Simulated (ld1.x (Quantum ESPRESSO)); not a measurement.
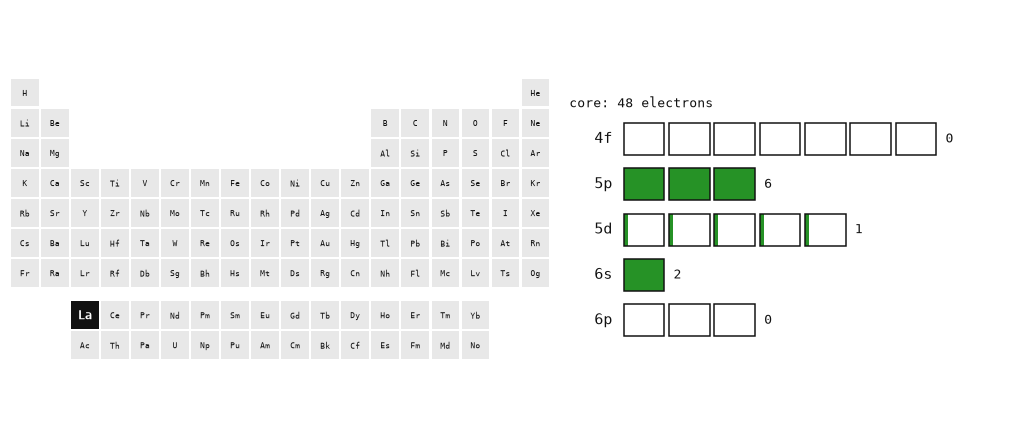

Left, the place of lanthanum in the periodic table; right, the valence shells of the reference configuration: a box for each of the 2l + 1 orbitals, shaded by the share of the shell that is filled, with the electron count at the right.

## La: pseudopotential generation (part 1 of 2)

Lanthanum (La, Z = 57), core [Kr] 4d10 5s2, reference valence 4f0 5p6 5d1 6s2 6p0, valence charge 9. Computed at this level: TM potential, BLYP, scalar-relativistic, made with ld1.x (Quantum ESPRESSO) 7.5.

## Input
```
 &input
   title='La', zed=57., rel=1, dft='BLYP', iswitch=3,
   config='[Xe] 4f0 5d1 6s2 6p0',
   nld=4, rlderiv=4.50, eminld=-4.0, emaxld=5.0, deld=0.02
 /
 &inputp
   pseudotype=2, tm=.true., lloc=2,
   nlcc=.true., new_core_ps=.true.,
   file_pseudopw='La.UPF', file_wfcaegen='ae.wfc', file_wfcncgen='nc.wfc', file_beta='beta', file_chi='chi'
 /
4
6S  1  0   2.00   0.00  4.15  4.15  0.0
5P  2  1   6.00   0.00  2.50  2.50  0.0
4F  4  3   0.00   0.00  1.65  1.65  0.0
5D  3  2   1.00   0.00  3.40  3.40  0.0
 &test
   configts(1)='4f0 5p6 5d1 6s2 6p0'
 /
```

## Input of the test run
```
 &input
   title='La', zed=57., rel=1, dft='BLYP', iswitch=2,
   config='[Xe] 4f0 5d1 6s2 6p0'
 /
 &test
   file_pseudo='La.UPF', nconf=8,
   configts(1)='4f0 5p6 5d1 6s2 6p0',
   configts(2)='4f0 5p6 5d1 6s1 6p0',
   configts(3)='4f0 5p6 5d1 6s0 6p0',
   configts(4)='4f0 5p6 5d0 6s0 6p0',
   configts(5)='4f1 5p6 5d0 6s2 6p0',
   configts(6)='4f1 5p6 5d1 6s0 6p0',
   configts(7)='4f0 5p6 5d1 6s1.5 6p0',
   configts(8)='4f0 5p6 5d1.5 6s1.5 6p0'
 /
```

Hardware: 1 CPU thread, shared host.

Launched with:
```bash
ld1.x < La.in > La.out
```

## Output
```
     Program LD1 v.7.5
     --------------------------- All-electron run ----------------------------

     La
     scalar relativistic calculation

     atomic number is 57.00
     dft =BLYP   lsd =0 sic =0 latt =0  beta=0.20 tr2=1.0E-14
     Exchange-correlation= BLYP
                           (   1   3   1   3   0   0   0)
     mesh =1253 r(mesh) = 100.17801 a.u. xmin = -7.00 dx = 0.01250
     1 Ry =  13.60569312 eV, c = 137.03599908

     n l     nl                  e(Ry)          e(Ha)          e(eV)
     1 0     1S 1( 2.00)     -2848.6320     -1424.3160    -38757.6133
     2 0     2S 1( 2.00)      -453.4602      -226.7301     -6169.6402
     2 1     2P 1( 6.00)      -406.4319      -203.2160     -5529.7880
     3 0     3S 1( 2.00)       -96.9562       -48.4781     -1319.1557
     3 1     3P 1( 6.00)       -81.9426       -40.9713     -1114.8853
     4 0     4S 1( 2.00)       -19.5531        -9.7766      -266.0340
     4 1     4P 1( 6.00)       -14.6712        -7.3356      -199.6121
     3 2     3D 1(10.00)       -60.3675       -30.1838      -821.3423
     5 0     5S 1( 2.00)        -2.8444        -1.4222       -38.6996
     5 1     5P 1( 6.00)        -1.6273        -0.8136       -22.1403
     4 2     4D 1(10.00)        -7.6102        -3.8051      -103.5422
     4 3     4F 1( 0.00)        -0.3026        -0.1513        -4.1173
     5 2     5D 1( 1.00)        -0.2128        -0.1064        -2.8960
     6 0     6S 1( 2.00)        -0.2588        -0.1294        -3.5206
     6 1     6P 1( 0.00)        -0.0882        -0.0441        -1.1998

     final scf error:  9.4E-15 reached in  24 iterations

     Etot =  -16988.044147 Ry,   -8494.022073 Ha, -231134.115418 eV

     Ekin =   17970.926707 Ry,    8985.463353 Ha,  244506.913908 eV
     Encl =  -41111.240339 Ry,  -20555.620170 Ha, -559346.919960 eV
     Eh   =    6559.912456 Ry,    3279.956228 Ha,   89252.155787 eV
     Exc  =    -407.642970 Ry,    -203.821485 Ha,   -5546.265153 eV

     normalization and overlap integrals

     s(1S/1S) =  1.000000  <r> =   0.0251  <r2> =    0.0009  r(max) =   0.0161
     s(2S/2S) =  1.000000  <r> =   0.1074  <r2> =    0.0136  r(max) =   0.0914
     s(2P/2P) =  1.000000  <r> =   0.0942  <r2> =    0.0108  r(max) =   0.0729
     s(3S/3S) =  1.000000  <r> =   0.2852  <r2> =    0.0929  r(max) =   0.2610
     s(3P/3P) =  1.000000  <r> =   0.2832  <r2> =    0.0930  r(max) =   0.2546
     s(4S/4S) =  1.000000  <r> =   0.6542  <r2> =    0.4828  r(max) =   0.6108
     s(4P/4P) =  1.000000  <r> =   0.6932  <r2> =    0.5462  r(max) =   0.6341
     s(3D/3D) =  1.000000  <r> =   0.2600  <r2> =    0.0797  r(max) =   0.2111
     s(5S/5S) =  1.000000  <r> =   1.5556  <r2> =    2.7187  r(max) =   1.4112
     s(5P/5P) =  1.000000  <r> =   1.8055  <r2> =    3.6961  r(max) =   1.5792
     s(4D/4D) =  1.000000  <r> =   0.7678  <r2> =    0.6837  r(max) =   0.6750
     s(4F/4F) =  1.000000  <r> =   1.1822  <r2> =    1.8826  r(max) =   0.7460
     s(5D/5D) =  1.000000  <r> =   3.0132  <r2> =   10.9681  r(max) =   2.2411
     s(6S/6S) =  1.000000  <r> =   4.4209  <r2> =   22.1802  r(max) =   3.7884
     s(6P/6P) =  1.000000  <r> =   6.1587  <r2> =   43.7775  r(max) =   5.0503

     ------------------------ End of All-electron run ------------------------

     --------------------- Generating NC pseudopotential ---------------------

      Generating local pot.: lloc=2, matching radius rcloc =   3.4000

      Computing core charge for nlcc:

       r > 1.23 : true rho core
      Core charge pseudized with two Bessel functions
      Integrated core pseudo-charge :  17.37

      Wfc   6S  rcut= 4.187  Using Troullier-Martins method

      Wfc   5P  rcut= 2.477  Using Troullier-Martins method

      Wfc   4F  rcut= 1.660  Using Troullier-Martins method

     ------------------- End of pseudopotential generation -------------------

     --------------------------- All-electron run ----------------------------

     La
     scalar relativistic calculation

     atomic number is 57.00
     dft =BLYP   lsd =0 sic =0 latt =0  beta=0.20 tr2=1.0E-14
     Exchange-correlation= BLYP
                           (   1   3   1   3   0   0   0)
     mesh =1253 r(mesh) = 100.17801 a.u. xmin = -7.00 dx = 0.01250
     1 Ry =  13.60569312 eV, c = 137.03599908

     n l     nl                  e(Ry)          e(Ha)          e(eV)
     1 0     1S 1( 2.00)     -2848.6320     -1424.3160    -38757.6133
     2 0     2S 1( 2.00)      -453.4602      -226.7301     -6169.6402
     2 1     2P 1( 6.00)      -406.4319      -203.2160     -5529.7880
     3 0     3S 1( 2.00)       -96.9562       -48.4781     -1319.1557
     3 1     3P 1( 6.00)       -81.9426       -40.9713     -1114.8853
     4 0     4S 1( 2.00)       -19.5531        -9.7766      -266.0340
     4 1     4P 1( 6.00)       -14.6712        -7.3356      -199.6121
     3 2     3D 1(10.00)       -60.3675       -30.1838      -821.3423
     5 0     5S 1( 2.00)        -2.8444        -1.4222       -38.6996
     5 1     5P 1( 6.00)        -1.6273        -0.8136       -22.1403
     4 2     4D 1(10.00)        -7.6102        -3.8051      -103.5422
     4 3     4F 1( 0.00)        -0.3026        -0.1513        -4.1173
     5 2     5D 1( 1.00)        -0.2128        -0.1064        -2.8960
     6 0     6S 1( 2.00)        -0.2588        -0.1294        -3.5206
     6 1     6P 1( 0.00)        -0.0882        -0.0441        -1.1998

     final scf error:  9.4E-15 reached in  24 iterations

     Etot =  -16988.044147 Ry,   -8494.022073 Ha, -231134.115418 eV

     Ekin =   17970.926707 Ry,    8985.463353 Ha,  244506.913908 eV
     Encl =  -41111.240339 Ry,  -20555.620170 Ha, -559346.919960 eV
     Eh   =    6559.912456 Ry,    3279.956228 Ha,   89252.155787 eV
     Exc  =    -407.642970 Ry,    -203.821485 Ha,   -5546.265153 eV

     normalization and overlap integrals

     s(1S/1S) =  1.000000  <r> =   0.0251  <r2> =    0.0009  r(max) =   0.0161
     s(2S/2S) =  1.000000  <r> =   0.1074  <r2> =    0.0136  r(max) =   0.0914
     s(2P/2P) =  1.000000  <r> =   0.0942  <r2> =    0.0108  r(max) =   0.0729
     s(3S/3S) =  1.000000  <r> =   0.2852  <r2> =    0.0929  r(max) =   0.2610
     s(3P/3P) =  1.000000  <r> =   0.2832  <r2> =    0.0930  r(max) =   0.2546
     s(4S/4S) =  1.000000  <r> =   0.6542  <r2> =    0.4828  r(max) =   0.6108
     s(4P/4P) =  1.000000  <r> =   0.6932  <r2> =    0.5462  r(max) =   0.6341
     s(3D/3D) =  1.000000  <r> =   0.2600  <r2> =    0.0797  r(max) =   0.2111
     s(5S/5S) =  1.000000  <r> =   1.5556  <r2> =    2.7187  r(max) =   1.4112
     s(5P/5P) =  1.000000  <r> =   1.8055  <r2> =    3.6961  r(max) =   1.5792
     s(4D/4D) =  1.000000  <r> =   0.7678  <r2> =    0.6837  r(max) =   0.6750
     s(4F/4F) =  1.000000  <r> =   1.1822  <r2> =    1.8826  r(max) =   0.7460
     s(5D/5D) =  1.000000  <r> =   3.0132  <r2> =   10.9681  r(max) =   2.2411
     s(6S/6S) =  1.000000  <r> =   4.4209  <r2> =   22.1802  r(max) =   3.7884
     s(6P/6P) =  1.000000  <r> =   6.1587  <r2> =   43.7775  r(max) =   5.0503

     ------------------------ End of All-electron run ------------------------

     Computing logarithmic derivative in   4.48491
     Computing logarithmic derivative in   4.48491
     Computing the partial wave expansion
     R is outside the sphere for l=    0 j= 0.00
     R is outside the sphere for l=    1 j= 0.00
       no projector for channel:   2
     R is outside the sphere for l=    3 j= 0.00

     ---------------------- Testing the pseudopotential ----------------------

     La
     scalar relativistic calculation

     atomic number is 57.00   valence charge is  9.00
     dft =BLYP   lsd =0 sic =0 latt =0  beta=0.20 tr2=1.0E-14
     mesh =1253 r(mesh) = 100.17801 xmin = -7.00 dx = 0.01250

     n l     nl             e AE (Ry)        e PS (Ry)    De AE-PS (Ry)
     4 3     4F   1( 0.00)       -0.30262       -0.30262       -0.00000
     2 1     5P   1( 6.00)       -1.62728       -1.62728        0.00000
     3 2     5D   1( 1.00)       -0.21285       -0.21285        0.00000
     1 0     6S   1( 2.00)       -0.25876       -0.25876        0.00000
     3 1     6P   1( 0.00)       -0.08818       -0.09273        0.00455

     eps = 3.7E-15  iter =  8

     Etot =  -16988.044147 Ry,   -8494.022073 Ha, -231134.115418 eV
     Etotps =   -77.294441 Ry,     -38.647221 Ha,   -1051.644447 eV

     Ekin =      12.138151 Ry,       6.069075 Ha,     165.147955 eV
     Encl =     -73.967457 Ry,     -36.983729 Ha,   -1006.378527 eV
     Ehrt =      30.403842 Ry,      15.201921 Ha,     413.665350 eV
     Ecxc =     -45.408161 Ry,     -22.704080 Ha,    -617.809501 eV
     (Ecc =     -37.432913 Ry,     -18.716457 Ha,    -509.300727 eV)
     Epseu=      -0.460816 Ry,      -0.230408 Ha,      -6.269723 eV

     ---------------------- End of pseudopotential test ----------------------
```

## Output of the test run (extracts)
```
     ---------------------- Testing the pseudopotential ----------------------

     La
     scalar relativistic calculation

     atomic number is 57.00   valence charge is  9.00
     dft =BLYP   lsd =0 sic =0 latt =0  beta=0.20 tr2=1.0E-14
     mesh =1253 r(mesh) = 100.17801 xmin = -7.00 dx = 0.01250

     n l     nl             e AE (Ry)        e PS (Ry)    De AE-PS (Ry)
     4 3     4F   1( 0.00)       -0.30262       -0.30262       -0.00000
     2 1     5P   1( 6.00)       -1.62728       -1.62728        0.00000
     3 2     5D   1( 1.00)       -0.21285       -0.21285        0.00000
     1 0     6S   1( 2.00)       -0.25876       -0.25876        0.00000
     3 1     6P   1( 0.00)       -0.08818       -0.09273        0.00455

     eps = 3.5E-15  iter =  8

     Etot =  -16988.044147 Ry,   -8494.022073 Ha, -231134.115418 eV
     Etotps =   -77.294442 Ry,     -38.647221 Ha,   -1051.644453 eV

     Ekin =      12.138150 Ry,       6.069075 Ha,     165.147948 eV
     Encl =     -73.967458 Ry,     -36.983729 Ha,   -1006.378529 eV
     Ehrt =      30.403843 Ry,      15.201921 Ha,     413.665351 eV
     Ecxc =     -45.408161 Ry,     -22.704080 Ha,    -617.809501 eV
     (Ecc =     -37.432913 Ry,     -18.716457 Ha,    -509.300727 eV)
     Epseu=      -0.460816 Ry,      -0.230408 Ha,      -6.269723 eV

     ---------------------- End of pseudopotential test ----------------------

     ---------------------- Testing the pseudopotential ----------------------

     La
     scalar relativistic calculation

     atomic number is 57.00   valence charge is  9.00
     dft =BLYP   lsd =0 sic =0 latt =0  beta=0.20 tr2=1.0E-14
     mesh =1253 r(mesh) = 100.17801 xmin = -7.00 dx = 0.01250

     n l     nl             e AE (Ry)        e PS (Ry)    De AE-PS (Ry)
     4 3     4F   1( 0.00)       -0.73373       -0.72577       -0.00795  !
     2 1     5P   1( 6.00)       -2.05570       -2.05201       -0.00369
     3 2     5D   1( 1.00)       -0.61472       -0.61360       -0.00112
     1 0     6S   1( 1.00)       -0.61216       -0.61227        0.00011
     3 1     6P   1( 0.00)       -0.39422       -0.40305        0.00882  !

     eps = 5.2E-15  iter =  9

     Etot =  -16987.612722 Ry,   -8493.806361 Ha, -231128.245589 eV
     Etotps =   -76.862888 Ry,     -38.431444 Ha,   -1045.772864 eV
     dEtot_ae =       0.431425 Ry
     dEtot_ps =       0.431554 Ry,   Delta E=      -0.000129 Ry

     Ekin =      12.211897 Ry,       6.105948 Ha,     166.151318 eV
     Encl =     -70.140000 Ry,     -35.070000 Ha,    -954.303319 eV
     Ehrt =      26.850781 Ry,      13.425391 Ha,     365.323488 eV
     Ecxc =     -45.143548 Ry,     -22.571774 Ha,    -614.209265 eV
     (Ecc =     -37.432913 Ry,     -18.716457 Ha,    -509.300727 eV)
     Epseu=      -0.642017 Ry,      -0.321009 Ha,      -8.735087 eV

     ---------------------- End of pseudopotential test ----------------------

     ---------------------- Testing the pseudopotential ----------------------

     La
     scalar relativistic calculation

     atomic number is 57.00   valence charge is  9.00
     dft =BLYP   lsd =0 sic =0 latt =0  beta=0.20 tr2=1.0E-14
     mesh =1253 r(mesh) = 100.17801 xmin = -7.00 dx = 0.01250

     n l     nl             e AE (Ry)        e PS (Ry)    De AE-PS (Ry)
     4 3     4F   1( 0.00)       -1.23702       -1.21444       -0.02259  !
     2 1     5P   1( 6.00)       -2.55162       -2.54180       -0.00982  !
     3 2     5D   1( 1.00)       -1.07398       -1.07087       -0.00311
     1 0     6S   1( 0.00)       -1.00452       -1.00511        0.00059
     3 1     6P   1( 0.00)       -0.73960       -0.75465        0.01506  !

     eps = 6.4E-16  iter =  7

     Etot =  -16986.807016 Ry,   -8493.403508 Ha, -231117.283392 eV
     Etotps =   -76.056772 Ry,     -38.028386 Ha,   -1034.805097 eV
     dEtot_ae =       1.237131 Ry
     dEtot_ps =       1.237670 Ry,   Delta E=      -0.000539 Ry

     Ekin =      12.261526 Ry,       6.130763 Ha,     166.826565 eV
     Encl =     -65.688222 Ry,     -32.844111 Ha,    -893.733796 eV
     Ehrt =      23.182051 Ry,      11.591026 Ha,     315.407876 eV
     Ecxc =     -44.857238 Ry,     -22.428619 Ha,    -610.313809 eV
     (Ecc =     -37.432913 Ry,     -18.716457 Ha,    -509.300727 eV)
     Epseu=      -0.954890 Ry,      -0.477445 Ha,     -12.991934 eV

     ---------------------- End of pseudopotential test ----------------------

     ---------------------- Testing the pseudopotential ----------------------

     La
     scalar relativistic calculation

     atomic number is 57.00   valence charge is  9.00
     dft =BLYP   lsd =0 sic =0 latt =0  beta=0.20 tr2=1.0E-14
     mesh =1253 r(mesh) = 100.17801 xmin = -7.00 dx = 0.01250

     n l     nl             e AE (Ry)        e PS (Ry)    De AE-PS (Ry)
     4 3     4F   1( 0.00)       -1.99405       -1.96244       -0.03161  !
     2 1     5P   1( 6.00)       -3.27196       -3.26125       -0.01071  !
     3 2     5D   1( 0.00)       -1.71149       -1.70742       -0.00407
     1 0     6S   1( 0.00)       -1.51581       -1.69404        0.17823  !
     3 1     6P   1( 0.00)       -1.18969       -1.21939        0.02971  !

     eps = 5.9E-17  iter =  7

     Etot =  -16985.420325 Ry,   -8492.710163 Ha, -231098.416509 eV
     Etotps =   -74.673673 Ry,     -37.336836 Ha,   -1015.987072 eV
     dEtot_ae =       2.623821 Ry
     dEtot_ps =       2.620769 Ry,   Delta E=       0.003052 Ry

     Ekin =      10.931443 Ry,       5.465721 Ha,     148.729856 eV
     Encl =     -58.779789 Ry,     -29.389895 Ha,    -799.739778 eV
     Ehrt =      18.400100 Ry,       9.200050 Ha,     250.346118 eV
     Ecxc =     -44.264132 Ry,     -22.132066 Ha,    -602.244196 eV
     (Ecc =     -37.432913 Ry,     -18.716457 Ha,    -509.300727 eV)
     Epseu=      -0.961294 Ry,      -0.480647 Ha,     -13.079073 eV

     ---------------------- End of pseudopotential test ----------------------

     ---------------------- Testing the pseudopotential ----------------------

     La
     scalar relativistic calculation

     atomic number is 57.00   valence charge is  9.00
     dft =BLYP   lsd =0 sic =0 latt =0  beta=0.20 tr2=1.0E-14
     mesh =1253 r(mesh) = 100.17801 xmin = -7.00 dx = 0.01250

     n l     nl             e AE (Ry)        e PS (Ry)    De AE-PS (Ry)
     4 3     4F   1( 1.00)       -0.12893       -0.00000       -0.12893  !
     2 1     5P   1( 6.00)       -1.59102       -1.46185       -0.12917  !
     3 2     5D   1( 0.00)       -0.25213       -0.15586       -0.09626  !
     1 0     6S   1( 2.00)       -0.32023       -0.24502       -0.07521  !
     3 1     6P   1( 0.00)       -0.14741       -0.08362       -0.06379  !

     eps = 6.2E-08  iter =201

     Etot =  -17009.351260 Ry,   -8504.675630 Ha, -231424.013466 eV
     Etotps =   -77.245478 Ry,     -38.622739 Ha,   -1050.978267 eV
     dEtot_ae =     -21.307114 Ry
     dEtot_ps =       0.048964 Ry,   Delta E=     -21.356077 Ry

     Ekin =      22.693269 Ry,      11.346634 Ha,     308.757648 eV
     Encl =     -75.516203 Ry,     -37.758102 Ha,   -1027.450289 eV
     Ehrt =      31.550719 Ry,      15.775359 Ha,     429.269397 eV
     Ecxc =     -46.129288 Ry,     -23.064644 Ha,    -627.620939 eV
     (Ecc =     -37.432913 Ry,     -18.716457 Ha,    -509.300727 eV)
     Epseu=      -9.843974 Ry,      -4.921987 Ha,    -133.934084 eV

     ---------------------- End of pseudopotential test ----------------------

     ---------------------- Testing the pseudopotential ----------------------

     La
     scalar relativistic calculation

     atomic number is 57.00   valence charge is  9.00
     dft =BLYP   lsd =0 sic =0 latt =0  beta=0.20 tr2=1.0E-14
     mesh =1253 r(mesh) = 100.17801 xmin = -7.00 dx = 0.01250

     n l     nl             e AE (Ry)        e PS (Ry)    De AE-PS (Ry)
     4 3     4F   1( 1.00)       -0.26195       -0.23789       -0.02406  !
     2 1     5P   1( 6.00)       -1.75072       -1.74082       -0.00990  !
     3 2     5D   1( 1.00)       -0.44929       -0.45344        0.00415
     1 0     6S   1( 0.00)       -0.52281       -0.53337        0.01055  !
     3 1     6P   1( 0.00)       -0.33341       -0.33715        0.00374

     eps = 1.1E-15  iter = 15

     Etot =  -16987.527846 Ry,   -8493.763923 Ha, -231127.090797 eV
     Etotps =   -76.749683 Ry,     -38.374842 Ha,   -1044.232636 eV
     dEtot_ae =       0.516300 Ry
     dEtot_ps =       0.544759 Ry,   Delta E=      -0.028458 Ry

     Ekin =      24.603731 Ry,      12.301865 Ha,     334.750808 eV
     Encl =     -73.228719 Ry,     -36.614359 Ha,    -996.327476 eV
     Ehrt =      29.156564 Ry,      14.578282 Ha,     396.695267 eV
     Ecxc =     -46.109741 Ry,     -23.054870 Ha,    -627.354982 eV
     (Ecc =     -37.432913 Ry,     -18.716457 Ha,    -509.300727 eV)
     Epseu=     -11.171519 Ry,      -5.585759 Ha,    -151.996253 eV

     ---------------------- End of pseudopotential test ----------------------

     ---------------------- Testing the pseudopotential ----------------------

     La
     scalar relativistic calculation

     atomic number is 57.00   valence charge is  9.00
     dft =BLYP   lsd =0 sic =0 latt =0  beta=0.20 tr2=1.0E-14
     mesh =1253 r(mesh) = 100.17801 xmin = -7.00 dx = 0.01250

     n l     nl             e AE (Ry)        e PS (Ry)    De AE-PS (Ry)
     4 3     4F   1( 0.00)       -0.50805       -0.50484       -0.00321
     2 1     5P   1( 6.00)       -1.83187       -1.83032       -0.00154
     3 2     5D   1( 1.00)       -0.40555       -0.40509       -0.00046
     1 0     6S   1( 1.50)       -0.42952       -0.42957        0.00004
     3 1     6P   1( 0.00)       -0.23457       -0.24114        0.00657  !

     eps = 5.5E-15  iter =  9

     Etot =  -16987.872662 Ry,   -8493.936331 Ha, -231131.782247 eV
     Etotps =   -77.122905 Ry,     -38.561453 Ha,   -1049.310584 eV
     dEtot_ae =       0.171485 Ry
     dEtot_ps =       0.171536 Ry,   Delta E=      -0.000051 Ry

     Ekin =      12.178443 Ry,       6.089221 Ha,     165.696156 eV
     Encl =     -72.141515 Ry,     -36.070758 Ha,    -981.535317 eV
     Ehrt =      28.657145 Ry,      14.328573 Ha,     389.900325 eV
     Ecxc =     -45.280419 Ry,     -22.640210 Ha,    -616.071490 eV
     (Ecc =     -37.432913 Ry,     -18.716457 Ha,    -509.300727 eV)
     Epseu=      -0.536559 Ry,      -0.268279 Ha,      -7.300257 eV

     ---------------------- End of pseudopotential test ----------------------

     ---------------------- Testing the pseudopotential ----------------------

     La
     scalar relativistic calculation

     atomic number is 57.00   valence charge is  9.00
     dft =BLYP   lsd =0 sic =0 latt =0  beta=0.20 tr2=1.0E-14
     mesh =1253 r(mesh) = 100.17801 xmin = -7.00 dx = 0.01250

     n l     nl             e AE (Ry)        e PS (Ry)    De AE-PS (Ry)
     4 3     4F   1( 0.00)       -0.24253       -0.23752       -0.00502  !
     2 1     5P   1( 6.00)       -1.57216       -1.56916       -0.00300
     3 2     5D   1( 1.50)       -0.17755       -0.17672       -0.00083
     1 0     6S   1( 1.50)       -0.24012       -0.24059        0.00047
     3 1     6P   1( 0.00)       -0.07875       -0.08241        0.00366

     eps = 9.5E-15  iter =  8

     Etot =  -16988.017015 Ry,   -8494.008507 Ha, -231133.746270 eV
     Etotps =   -77.266869 Ry,     -38.633435 Ha,   -1051.269312 eV
     dEtot_ae =       0.027132 Ry
     dEtot_ps =       0.027572 Ry,   Delta E=      -0.000440 Ry

     Ekin =      12.566410 Ry,       6.283205 Ha,     170.974712 eV
     Encl =     -74.594839 Ry,     -37.297420 Ha,   -1014.914494 eV
     Ehrt =      30.849619 Ry,      15.424810 Ha,     419.730452 eV
     Ecxc =     -45.487378 Ry,     -22.743689 Ha,    -618.887300 eV
     (Ecc =     -37.432913 Ry,     -18.716457 Ha,    -509.300727 eV)
     Epseu=      -0.600681 Ry,      -0.300341 Ha,      -8.172682 eV

     ---------------------- End of pseudopotential test ----------------------
```

(Continued in part 2.) Outcome of the run: generated, with a ghost state.

Run time: the run behind this took 3.1 s of wall time on one thread (processor not recorded).
